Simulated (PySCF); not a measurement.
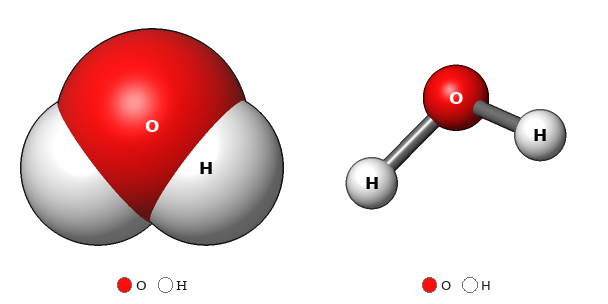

Two views of one molecule.

Computed geometry: PBE0-D4/def2-TZVP optimisation. No frequency run is at hand to confirm it as a minimum.

> What is the molecular formula?

H₂O, 3 atoms: 2 hydrogen and 1 oxygen.

> Count the bonded pairs by element.

2 O–H. Sticks follow a distance rule.

> Give the symmetry (Schoenflies symbol).

C2v.

The PBE0-D4/def2-TZVP relaxation behind this (3 atoms in its input) took 5.8 s on 4 threads of Intel Xeon at 2.5 GHz. The host was shared with other jobs.
